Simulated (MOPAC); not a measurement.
Geometry relaxation of GeH3O2 (part 1 of 2)

GeH3O2, multiplicity 2, SMILES [O][GeH2][OH], computed with PM6-DH+, unrestricted, dispersion DH+ (MOPAC 23.2.5).

The atoms were displaced at random from an optimised geometry.

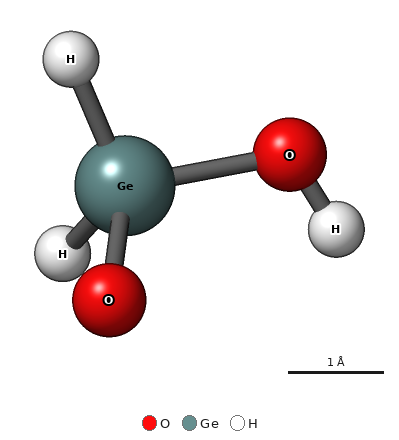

The starting structure (ball-and-stick view, seen at a tilt). Sticks mark near contacts. Bond lengths as drawn: Ge–H 1.51 to 1.53 Å, Ge–O 1.79 to 1.80 Å and H–O 0.95 Å.

## Input file (calc.mop)
```
EF UHF MULLIK GNORM=0.05 CYCLES=300 DISP BONDS PM6-DH+ AUX(PRECISION=6) T=10M THREADS=1
GeH3O2, PM6-DH+
[O][GeH2][OH]
O -1.684693 1 -0.463625 1 0.571693 1
Ge -0.247047 1 0.175006 1 -0.311554 1
O 1.190688 1 0.128485 1 0.758515 1
H -0.108577 1 -0.800607 1 -1.479980 1
H -0.449190 1 1.644663 1 -0.617302 1
H 1.372522 1 -0.742167 1 1.089981 1
```

Launched with:
```bash
mopac calc.mop
```

## Log
```
MOPAC v23.2.5
PM6-DH+ CALCULATION RESULTS

 *  PM6-DH+    - CORRECT DISPERSION AND HYDROGEN BOND TERMS USING PM6-DH+
 *  UHF        - UNRESTRICTED HARTREE-FOCK CALCULATION
 *  EF         - USE EF ROUTINE FOR MINIMUM SEARCH
 *  THREADS=1  - MULTI-THREADING NOT USED
 *  CYCLES=    - DO A MAXIMUM OF 300 STEPS
 *  GNORM      - EXIT WHEN GRADIENT NORM DROPS BELOW 0.050
 *  AUX        - OUTPUT AUXILIARY INFORMATION
 *  DISP       - PRINT DISPERSION AND HYDROGEN BOND ENERGIES
 *  BONDS      - FINAL BOND-ORDER MATRIX TO BE PRINTED
 *  MULLIK     - THE MULLIKEN ANALYSIS TO BE PERFORMED
EF UHF MULLIK GNORM=0.05 CYCLES=300 DISP BONDS PM6-DH+ AUX(PRECISION=6) T=10M THREADS=1
 GeH3O2, PM6-DH+
 [O][GeH2][OH]
   ATOM   CHEMICAL          X               Y               Z
  NUMBER   SYMBOL      (ANGSTROMS)     (ANGSTROMS)     (ANGSTROMS)

     1       O         -1.68469300  *  -0.46362500  *   0.57169300  *
     2      Ge         -0.24704700  *   0.17500600  *  -0.31155400  *
     3       O          1.19068800  *   0.12848500  *   0.75851500  *
     4       H         -0.10857700  *  -0.80060700  *  -1.47998000  *
     5       H         -0.44919000  *   1.64466300  *  -0.61730200  *
     6       H          1.37252200  *  -0.74216700  *   1.08998100  *

          CARTESIAN COORDINATES

    NO.       ATOM           X           Y           Z

     1         O         -1.6847     -0.4636      0.5717
     2        Ge         -0.2470      0.1750     -0.3116
     3         O          1.1907      0.1285      0.7585
     4         H         -0.1086     -0.8006     -1.4800
     5         H         -0.4492      1.6447     -0.6173
     6         H          1.3725     -0.7422      1.0900

 "Third-Generation Hydrogen-Bonding Corrections for Semiempirical QM Methods and Force Fields"

           Empirical Formula: H3 O2 Ge  =     6 atoms

      MOLECULAR POINT GROUP   :   C1

          UHF CALCULATION, NO. OF ALPHA ELECTRONS =   10
                           NO. OF BETA  ELECTRONS =    9

          Geometry optimization using EF

          *********************************************
          *                                           *
          *                 WARNING                   *
          *                                           *
          *********************************************

          Dispersion parameters missing for Germanium

          *********************************************
          *                                           *
          *              END OF WARNING               *
          *                                           *
          *********************************************

          DIAGONAL MATRIX USED AS START HESSIAN
```

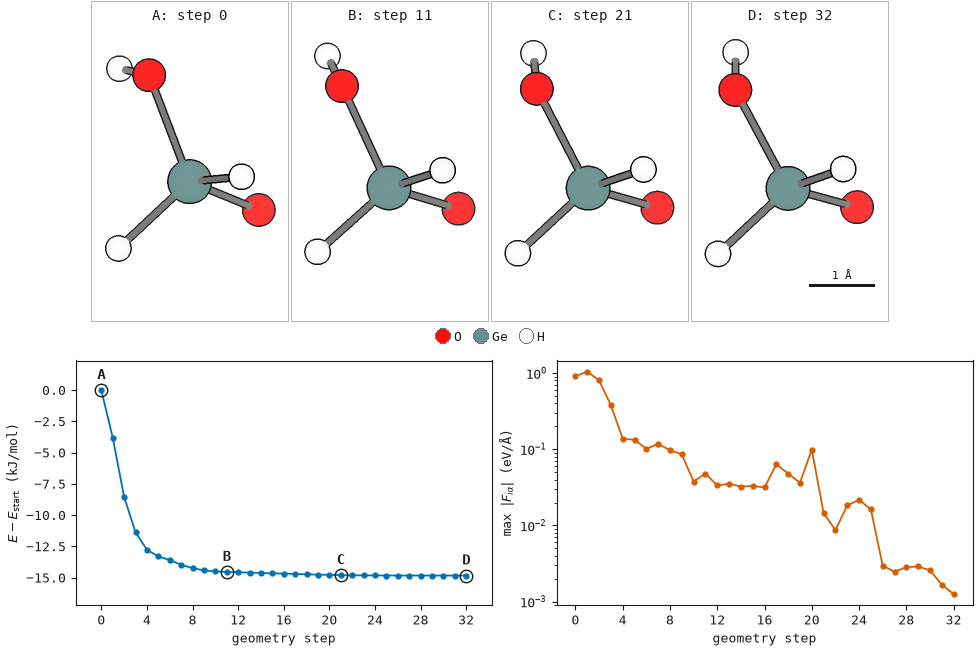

Frames of the relaxation (ball-and-stick view, seen at an oblique angle) above the curves, on which the letters mark them (steps are counted from 0).

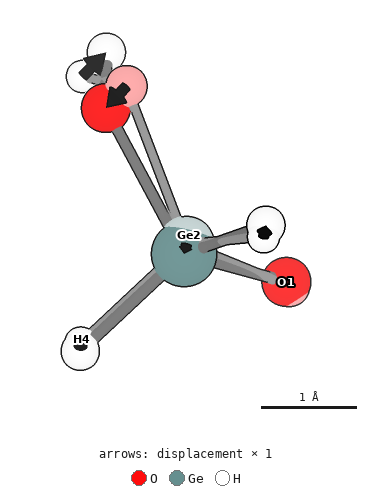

Start (faint) and end (solid) with the displacements as black arrows, at true length (ball-and-stick view, seen at an oblique angle). The two geometries are laid on each other by the best rigid fit. The atom that moves furthest after the best rigid fit is H6 (0.36 Å). Largest moves by element: H 0.36 Å, O 0.33 Å, Ge 0.11 Å. Distances before and after: O3–H6 0.949 → 0.902 Å, Ge2–H4 1.528 → 1.497 Å, Ge2–H5 1.515 → 1.497 Å, Ge2–O3 1.793 → 1.775 Å. Among the angles that change: Ge2–O3–H6 112.7° → 134.8°, O3–Ge2–H4 111.5° → 104.3°, H4–Ge2–H5 118.5° → 125.6°. Over 32 geometry steps the energy falls by 14.8 kJ/mol. The largest force component goes from 0.91 to 0.0013 eV/Å. (Atoms are counted from 1 in the order of the input.)

```
 CYCLE:     1 TIME:   0.008 TIME LEFT: 10.00M  GRAD.:    40.319 HEAT: -30.53897
 CYCLE:     2 TIME:   0.000 TIME LEFT: 10.00M  GRAD.:    43.212 HEAT: -31.44565
 CYCLE:     3 TIME:   0.004 TIME LEFT: 10.00M  GRAD.:    29.590 HEAT: -32.58060
 CYCLE:     4 TIME:   0.000 TIME LEFT: 10.00M  GRAD.:    18.111 HEAT: -33.25423
 CYCLE:     5 TIME:   0.004 TIME LEFT: 10.00M  GRAD.:     7.300 HEAT: -33.59062
 CYCLE:     6 TIME:   0.000 TIME LEFT: 10.00M  GRAD.:     6.201 HEAT: -33.71604
 CYCLE:     7 TIME:   0.004 TIME LEFT: 10.00M  GRAD.:     5.436 HEAT: -33.78617
 CYCLE:     8 TIME:   0.004 TIME LEFT: 10.00M  GRAD.:     5.149 HEAT: -33.87585
 CYCLE:     9 TIME:   0.000 TIME LEFT: 10.00M  GRAD.:     3.825 HEAT: -33.93989
 CYCLE:    10 TIME:   0.004 TIME LEFT: 10.00M  GRAD.:     2.868 HEAT: -33.98365
 CYCLE:    11 TIME:   0.000 TIME LEFT: 10.00M  GRAD.:     1.951 HEAT: -34.00370
 CYCLE:    12 TIME:   0.004 TIME LEFT: 10.00M  GRAD.:     2.228 HEAT: -34.01363
 CYCLE:    13 TIME:   0.000 TIME LEFT: 10.00M  GRAD.:     1.644 HEAT: -34.01886
 CYCLE:    14 TIME:   0.004 TIME LEFT: 10.00M  GRAD.:     1.558 HEAT: -34.02642
 CYCLE:    15 TIME:   0.000 TIME LEFT: 10.00M  GRAD.:     1.249 HEAT: -34.03112
 CYCLE:    16 TIME:   0.004 TIME LEFT: 10.00M  GRAD.:     1.387 HEAT: -34.04097
 CYCLE:    17 TIME:   0.000 TIME LEFT: 10.00M  GRAD.:     1.290 HEAT: -34.04391
 CYCLE:    18 TIME:   0.004 TIME LEFT: 10.00M  GRAD.:     2.689 HEAT: -34.05181
 CYCLE:    19 TIME:   0.000 TIME LEFT: 10.00M  GRAD.:     2.211 HEAT: -34.05867
 CYCLE:    20 TIME:   0.004 TIME LEFT: 10.00M  GRAD.:     1.690 HEAT: -34.06437
 CYCLE:    21 TIME:   0.000 TIME LEFT: 10.00M  GRAD.:     3.743 HEAT: -34.06928
 CYCLE:    22 TIME:   0.004 TIME LEFT: 10.00M  GRAD.:     0.788 HEAT: -34.07625
 CYCLE:    23 TIME:   0.004 TIME LEFT: 10.00M  GRAD.:     0.509 HEAT: -34.07774
 CYCLE:    24 TIME:   0.000 TIME LEFT: 10.00M  GRAD.:     0.794 HEAT: -34.07879
 CYCLE:    25 TIME:   0.004 TIME LEFT: 10.00M  GRAD.:     0.858 HEAT: -34.07968
 CYCLE:    26 TIME:   0.000 TIME LEFT: 10.00M  GRAD.:     0.614 HEAT: -34.08153
 CYCLE:    27 TIME:   0.004 TIME LEFT: 10.00M  GRAD.:     0.163 HEAT: -34.08173
 CYCLE:    28 TIME:   0.004 TIME LEFT: 10.00M  GRAD.:     0.091 HEAT: -34.08191
 CYCLE:    29 TIME:   0.000 TIME LEFT: 10.00M  GRAD.:     0.093 HEAT: -34.08198
 CYCLE:    30 TIME:   0.000 TIME LEFT: 10.00M  GRAD.:     0.102 HEAT: -34.08203
 CYCLE:    31 TIME:   0.004 TIME LEFT: 10.00M  GRAD.:     0.100 HEAT: -34.08209
 CYCLE:    32 TIME:   0.000 TIME LEFT: 10.00M  GRAD.:     0.081 HEAT: -34.08224
 CYCLE:    33 TIME:   0.004 TIME LEFT: 10.00M  GRAD.:     0.045 HEAT: -34.08224

     GRADIENT =  0.04524 IS LESS THAN CUTOFF =  0.05000

 -------------------------------------------------------------------------------
 EF UHF MULLIK GNORM=0.05 CYCLES=300 DISP BONDS PM6-DH+ AUX(PRECISION=6) T=10M THREADS=1
 GeH3O2, PM6-DH+
 [O][GeH2][OH]

     GEOMETRY OPTIMISED USING EIGENVECTOR FOLLOWING (EF).
     SCF FIELD WAS ACHIEVED

                              PM6-DH+ CALCULATION

          FINAL HEAT OF FORMATION =        -34.08224 KCAL/MOL =    -142.60010 KJ/MOL

          TOTAL ENERGY            =     -16187.70758 KCAL/MOL = ELECTRONIC ENERGY + CORE-CORE REPULSION
          ENERGY OF ATOMS         =      16153.74106 KCAL/MOL
                              SUM =        -33.96652 KCAL/MOL
          DISPERSION ENERGY       =         -0.11572 KCAL/MOL
                              SUM =        -34.08224 KCAL/MOL = FINAL HEAT OF FORMATION

          TOTAL ENERGY            =       -701.96544 EV
          ELECTRONIC ENERGY       =      -1478.16793 EV
          CORE-CORE REPULSION     =        776.20249 EV
          COSMO AREA              =         94.73 SQUARE ANGSTROMS
          COSMO VOLUME            =         80.41 CUBIC ANGSTROMS

          GRADIENT NORM           =          0.04524          =       0.01847 PER ATOM
          IONIZATION POTENTIAL    =         10.334653 EV
          ALPHA SOMO LUMO (EV)    =        -10.984  0.507
          BETA  SOMO LUMO (EV)    =        -10.335 -1.790
          NO. OF ALPHA ELECTRONS  =         10
          NO. OF BETA  ELECTRONS  =          9
          MOLECULAR WEIGHT        =        107.6125         POINT GROUP:  Cs

          MOLECULAR DIMENSIONS (Angstroms)

            Atom       Atom       Distance
            H     6    H     5     3.31921
            H     4    O     1     2.65000
            H     4    H     6     1.97746

          SCF CALCULATIONS        =         34

          WALL-CLOCK TIME         =      0.086 SECONDS
          COMPUTATION TIME        =      0.051 SECONDS

   ATOM   CHEMICAL          X               Y               Z
  NUMBER   SYMBOL      (ANGSTROMS)     (ANGSTROMS)     (ANGSTROMS)

     1       O         -1.63340587  *  -0.46428932  *   0.60276823  *
     2      Ge         -0.26727149  *   0.18770952  *  -0.34877624  *
     3       O          1.17280228  *  -0.01415644  *   0.66991456  *
     4       H         -0.03601435  *  -0.73676792  *  -1.50372084  *
     5       H         -0.44127922  *   1.67186496  *  -0.44207749  *
     6       H          1.33060564  *  -0.37005528  *   1.48357762  *

                             CARTESIAN COORDINATES

   1    O       -1.633405874    -0.464289322     0.602768232
   2   Ge       -0.267271490     0.187709518    -0.348776238
   3    O        1.172802277    -0.014156439     0.669914557
   4    H       -0.036014354    -0.736767915    -1.503720841
   5    H       -0.441279217     1.671864959    -0.442077493
   6    H        1.330605640    -0.370055277     1.483577624

           Empirical Formula: H3 O2 Ge  =     6 atoms

      MOLECULAR POINT GROUP   :   Cs

          ALPHA EIGENVALUES
 -29.42832 -28.08956 -20.56657 -16.64595 -15.96094 -13.71223 -13.28821 -12.45501
 -11.91452 -10.98378   0.50738   0.96417   2.10175   2.72871   6.60459

           BETA EIGENVALUES
 -28.18353 -24.58957 -20.35355 -16.29359 -13.87309 -13.07527 -11.42913 -11.10560
 -10.33465  -1.78977   0.89165   1.46069   2.35977   3.02100   6.58573

              NET ATOMIC CHARGES AND DIPOLE CONTRIBUTIONS

  ATOM NO.   TYPE          CHARGE      No. of ELECS.   s-Pop       p-Pop
    1          O          -0.393775        6.3938     1.91484     4.47894
    2         Ge           0.786065        3.2139     1.15382     2.06011
    3          O          -0.812834        6.8128     1.66582     5.14702
    4          H           0.036192        0.9638     0.96381
    5          H           0.037664        0.9623     0.96234
    6          H           0.346688        0.6533     0.65331
 DIPOLE           X         Y         Z       TOTAL
 POINT-CHG.    -0.369     1.200    -2.943     3.200
 HYBRID         0.107    -0.367     0.847     0.930
 SUM           -0.262     0.833    -2.096     2.271

          ATOMIC ORBITAL ELECTRON POPULATIONS

     Atom    s        px        py        pz
    1  O   1.91484   1.64889   1.15113   1.67892
    2 Ge   1.15382   0.50866   0.86124   0.69021
    3  O   1.66582   1.72334   1.89745   1.52623
    4  H   0.96381
    5  H   0.96234
    6  H   0.65331

                    (SZ)    =    0.500000
                    (S**2)  =    0.771961

          ATOMIC ORBITAL SPIN POPULATIONS

    Atom   Total    s     px     py     pz
         Atomic
    1  O  1.0794  0.018  0.091  0.785  0.186
    2 Ge -0.1518 -0.021 -0.049 -0.039 -0.043
    3  O -0.0297 -0.005 -0.018 -0.003 -0.004
    4  H  0.0511  0.051
    5  H  0.0507  0.051
    6  H  0.0004  0.000

          BONDING CONTRIBUTION OF EACH ALPHA M.O.

  0.2230  0.6740  0.7817  0.7064  0.2139  0.5732  0.4659  0.2520  0.1527  0.4237
 -0.7503 -0.8082 -1.0658 -0.9552 -0.8869

          BONDING CONTRIBUTION OF EACH BETA  M.O.

  0.6636  0.3554  0.7772  0.7256  0.7302  0.4019  0.4964  0.4171  0.1542 -0.1746
 -0.8027 -0.9276 -1.0314 -0.8981 -0.8873

            (VALENCIES)   BOND ORDERS

     1  O     (1.970)     2 Ge 0.928     3  O 0.065     4  H 0.020     5  H 0.020

     2 Ge     (3.540)     5  H 0.948     4  H 0.947     1  O 0.928     3  O 0.785

     3  O     (1.723)     6  H 0.889     2 Ge 0.785     1  O 0.065     4  H 0.015     5  H 0.014

     4  H     (0.999)     2 Ge 0.947     1  O 0.020     3  O 0.015     5  H 0.013

     5  H     (0.999)     2 Ge 0.948     1  O 0.020     3  O 0.014     4  H 0.013

     6  H     (0.880)     3  O 0.889

           MULLIKEN POPULATION ANALYSIS

        MULLIKEN POPULATIONS AND CHARGES

      NO.  ATOM   POPULATION      CHARGE
        1    O     6.417682     -0.417682
        2   Ge     3.165950      0.834050
        3    O     6.869023     -0.869023
        4    H     0.964835      0.035165
        5    H     0.963106      0.036894
        6    H     0.619404      0.380596

          Chemical-Potential Equalization

          Energy                    =                  NaN   kcal/mol
          Pot(1)                    =                  NaN   eV
          Dipole correction(1)      =                  NaN   au

 *                    *
 * JOB ENDED NORMALLY *
 *                    *

 TOTAL JOB TIME:             0.09 SECONDS

 == MOPAC DONE ==
```

## Trajectory as extended XYZ (Å, eV, eV/Å), 33 frames, from step=0 to step=32
```
6
Properties=species:S:1:pos:R:3:forces:R:3 step=0 energy=-1.32429
O    -1.6847   -0.4636    0.5717    0.3814   0.1257  -0.0737
Ge   -0.2470    0.1750   -0.3116   -0.7187   0.4110  -0.9090
O     1.1907    0.1285    0.7585   -0.3281  -0.5963  -0.1559
H    -0.1086   -0.8006   -1.4800    0.0884   0.1957   0.4757
H    -0.4492    1.6447   -0.6173    0.0485  -0.2758   0.2278
H     1.3725   -0.7422    1.0900    0.5285   0.1397   0.4351
6
Properties=species:S:1:pos:R:3:forces:R:3 step=1 energy=-1.36361
O    -1.6694   -0.4725    0.5931    0.4832   0.2406  -0.2374
Ge   -0.2549    0.1887   -0.3467   -0.2347   0.0986   1.0461
O     1.1874    0.1072    0.7730   -0.6903  -0.3414  -0.5239
H    -0.1046   -0.7914   -1.4180    0.2035  -0.6194  -0.5805
H    -0.4484    1.6311   -0.5812   -0.0323   0.4648   0.0574
H     1.3866   -0.7340    1.1473    0.2706   0.1567   0.2383
6
Properties=species:S:1:pos:R:3:forces:R:3 step=2 energy=-1.41283
O    -1.6511   -0.4668    0.5728   -0.0751  -0.0182   0.1481
Ge   -0.2594    0.1904   -0.3293   -0.0769  -0.1038  -0.0886
O     1.1734    0.0979    0.7385    0.0896  -0.8029   0.3385
H    -0.0971   -0.8105   -1.4212    0.1100  -0.1962  -0.1931
H    -0.4483    1.6350   -0.5715   -0.0051   0.4035   0.0361
H     1.4000   -0.7183    1.2112   -0.0426   0.7175  -0.2410
6
Properties=species:S:1:pos:R:3:forces:R:3 step=3 energy=-1.44204
O    -1.6392   -0.4672    0.5793   -0.1222  -0.0362   0.1361
Ge   -0.2638    0.1947   -0.3346    0.1874  -0.2522  -0.3783
O     1.1675    0.0776    0.7460   -0.2831  -0.0449  -0.2569
H    -0.0896   -0.8310   -1.4462    0.0352   0.2579   0.2748
H    -0.4499    1.6560   -0.5684    0.0611   0.0502   0.0810
H     1.4076   -0.6729    1.2226    0.1216   0.0252   0.1434
6
Properties=species:S:1:pos:R:3:forces:R:3 step=4 energy=-1.45663
O    -1.6353   -0.4695    0.5855   -0.0630   0.0105   0.0717
Ge   -0.2617    0.1965   -0.3413   -0.0257  -0.0441  -0.1372
O     1.1559    0.0671    0.7377   -0.0501  -0.0880  -0.0600
H    -0.0843   -0.8287   -1.4305    0.0515   0.1017   0.0385
H    -0.4493    1.6690   -0.5498    0.0819  -0.1084   0.0784
H     1.4145   -0.6529    1.2533    0.0053   0.1285   0.0086
```
